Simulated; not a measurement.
# Single-point calculation, with input and output: YbBi

- system: YbBi (Pm-3m, 2 atoms in the cell)
- method: DFT, PBE, plane waves, PAW, Ueff = 6 eV on Yb f

The structure was built on a prototype by a generator; it need not be a known phase.

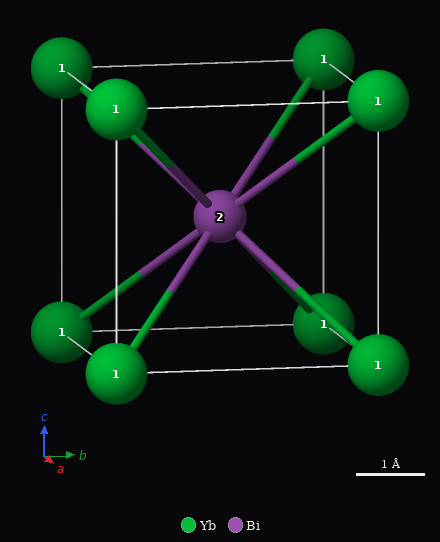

*The structure (ball-and-stick view of the cell of the calculation, seen slightly off an axis; atoms are numbered from 1 in the order of the input).*

Near neighbours in the crystal (not all of them lie inside the picture): Yb has 8 Bi at 3.45 Å; Bi has 8 Yb at 3.45 Å.

Input
```yaml
crystal:
  lattice:
    - [3.9782629517, 0.0, 0.0]
    - [0.0, 3.9782629517, 0.0]
    - [0.0, 0.0, 3.9782629517]
  atoms:
    - { symbol: Yb, position: [0.0, 0.0, 0.0], spin: 1.0 }
    - { symbol: Bi, position: [0.5, 0.5, 0.5] }
basis:
  ecutwfc: 420
  ecutrho_ratio: 4
kpoints:
  mp_grid: { grid: [8, 8, 8] }
hamiltonian:
  xc: pbe
  hubbard: { sites: [{ species: Yb, l: f, u_eff: 6.0 }] }
scf:
  occupations: { method: fermi_dirac, width: 0.3 }
  n_extra_bands: 0
  max_iter: 75
output:
  forces: true
  stress: true
magnetization:
  spin_polarized: true
```

Machine: 2 threads of Arm Neoverse V1, 24 GiB of memory available, shared host.

Launched with:
```bash
dft run input.yaml --threads 2 --pin off --max-ram 2662MiB --backend cpu --events-out ev --progress --plain --runs-dir out
```

Output
```
Error: inconsistent input (scf.n_extra_bands, scf.occupations.method): n_bands = 20 leaves no empty band above the 20 bands per channel that the deck's 39 electrons occupy, and the occupations search for the Fermi level (a smearing at a finite width, or tetrahedra): a level found among occupied bands alone can fill a metal as an insulator; raise scf.n_extra_bands until at least 21 bands are solved (omitted, it auto-derives to 26) (see scf.n_extra_bands in the input reference)
```

What the run reported

- outcome: refused by the program
- space group (tolerance 0.01 Å): Pm-3m (221)

Diagnosis

This input holds a deliberate fault: too few bands (`scf.n_extra_bands` and `scf.occupations`). Smearing needs empty bands above the Fermi level. The program refused the input: “inconsistent input (scf.n_extra_bands, scf.occupations.method): n_bands = 20 leaves no empty band above the 20 bands per channel that the deck's 39 electrons occupy, and the occupations search for the Fermi level (a smearing at a finite width, or tetrahedra): a level found among occupied bands alone can fill a metal as an insulator …”

Time and hardware: the run behind this (2 atoms in its input) lasted 0.12 s of wall time on 2 threads of Arm Neoverse V1. The machine was shared, so the time is rough. The program was a development build.
